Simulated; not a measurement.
BNH2Cl (SMILES N[B]Cl): methods side by side

BNH2Cl: 5 atoms, total charge 0, spin state doublet. SMILES: `N[B]Cl`. The shape was relaxed beforehand at wB97X-V/def2-SVP. This is one conformer, not always the lowest.

```tsv
atom	x (Å)	y (Å)	z (Å)
N	-0.3379	0.4137	-0.2559
B	-0.1032	-0.5479	0.7135
Cl	1.3533	-1.5306	0.7812
H	-1.1849	0.9691	-0.2790
H	0.3226	0.6220	-1.0013
```

Quantity: the dissociation energy of the H5–N1 bond into doublet H and singlet BNHCl (shapes relaxed at wB97X-V/def2-SVP, no zero-point term), in eV. The values are calculated.

| level | kind | program | value (eV) | CPU time (all runs) |
| --- | --- | --- | --- | --- |
| UHF/def2-TZVPP | Hartree–Fock | unnamed code | 1.97 | 3 s |
| USVWN5/def2-TZVPP | LDA | unnamed code | 2.18 | 2.6 s |
| UBLYP/def2-TZVPP | GGA | unnamed code | 1.84 | 4.9 s |
| U-r2SCAN/def2-TZVPP | meta-GGA | unnamed code | 2.16 | 7.9 s |
| UB3LYP/def2-TZVPP | global hybrid | unnamed code | 1.97 | 6.3 s |
| UPBE0-D4/def2-TZVPP | global hybrid | unnamed code | 2.08 | 5.8 s |
| U-wB97M-V/def2-TZVPP | range-separated hybrid | unnamed code | 1.89 | 16 s |
| UB2PLYP/def2-TZVPP | double hybrid | unnamed code | 1.89 | 9.2 s |
| RPA@PBE/def2-TZVPP | RPA | unnamed code | 1.91 | 8.5 s |

The values span 1.84 to 2.18 eV. A fragment with an even electron count was run as a singlet and may have a lower triplet. Measured bond enthalpies also hold zero-point and thermal terms, a few tenths of an eV less. Times are those of the runs behind each value, whatever else they computed, on shared processors: orders of magnitude only.

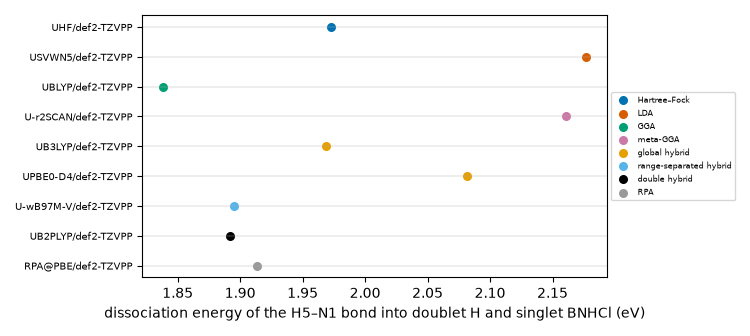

The values of the table, level by level.

Hardware for the timed runs behind this: one thread of Intel Xeon Platinum 8259CL (Skylake/Cascade Lake). The hosts were shared, and the program was a development build.
